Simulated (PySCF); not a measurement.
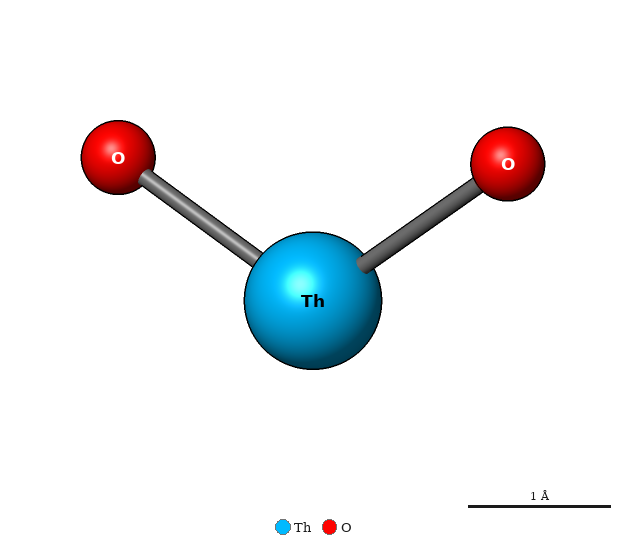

The species is neutral and a spin singlet.

Description:

The molecule is ThO₂. This geometry has C2v symmetry. Coordination: 1 Th bent.

The parts below concern this one geometry. Atoms keep their numbers from picture to picture. Computed geometry: BP86/RSC97/def2-TZVP with core potentials optimisation.

Electronic properties

Method: RKS-based BP86, Th Stuttgart RSC 1997 with ECP60, O def2-TZVP; scalar-relativistic core potentials; density fitting (PySCF 2.14.0).

Computed properties:

- dipole moment: 6.43 D
- HOMO energy (Kohn–Sham orbital): −5.33 eV
- LUMO energy (Kohn–Sham orbital): −2.90 eV
- HOMO–LUMO gap: 2.43 eV
- mean static polarisability: 49.0 bohr³
- ideal-gas entropy at 298 K (rigid rotor, harmonic): 286.1 J/(mol K)
- harmonic zero-point energy: 10.2 kJ/mol

Charges

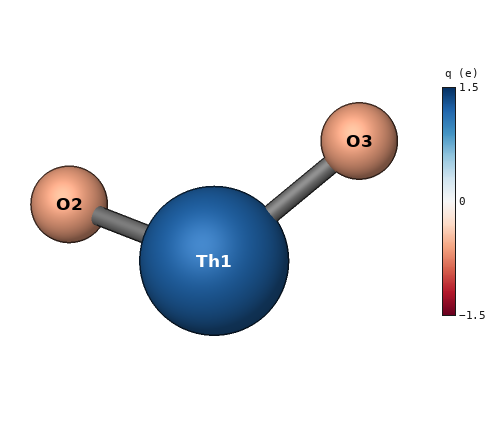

Atoms are coloured by their Mulliken charges. Level of theory: RKS-based BP86, Th Stuttgart RSC 1997 with ECP60, O def2-TZVP; scalar-relativistic core potentials; density fitting (PySCF 2.14.0).

List the Mulliken charges.

| atom | value (e) |
| --- | --- |
| Th1 | 1.21 |
| O2 | −0.60 |
| O3 | −0.60 |

Bond orders

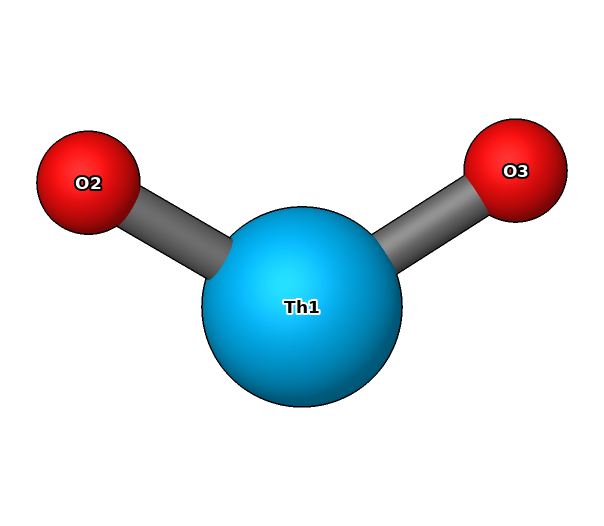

The thickness of each stick grows with its Mayer bond order. Method: BP86/RSC97/def2-TZVP, core potentials on Th (PySCF 2.14.0).

List the Mayer bond orders of Th1–O2 (one bond of each equivalent set).

| bond | Mayer order | length (Å) |
| --- | --- | --- |
| Th1–O2 | 2.07 | 1.906 |

Mulliken values depend strongly on the basis set and can even reverse the polarity of a bond. The search tried a few shapes and spins; others may lie lower.

Run time: the PySCF run behind this (3 atoms in its input) took 42 s (wall time) on 4 threads (processor not recorded).
